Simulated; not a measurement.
# Amorphous As₂Se₃: density of states

Amorphous As₂Se₃. The cell has 105 atoms. It was melted and quenched with a machine-learned potential, then relaxed with the functional used here. A PBE calculation by the program (a plane-wave cutoff of 420 eV and the Γ point alone). The curves show what each element contributes.

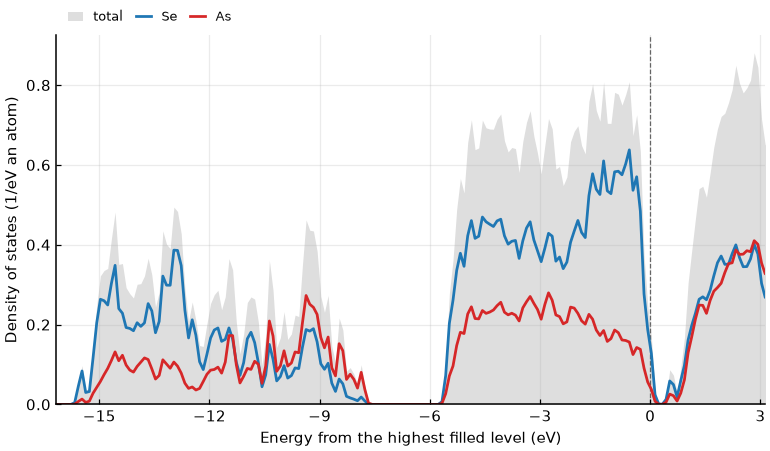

Filled and empty levels are 0.6 eV apart. Only the Γ point was run; other k-points may narrow this a little. The uppermost 1.5 eV of filled states are mostly Se p (about 75 %), then As p (20 %). Gaps from PBE are as a rule too small. Another cell of the same composition would give somewhat different levels, above all at the edges of the gap, where single levels can stand apart from the rest.

Cost of the run (SCF and DOS, PBE, As2Se3, 105 atoms, k-mesh 1×1×1, cutoff 420 eV): 1.8 min of wall time on 4 threads of Arm Neoverse V2, shared host.
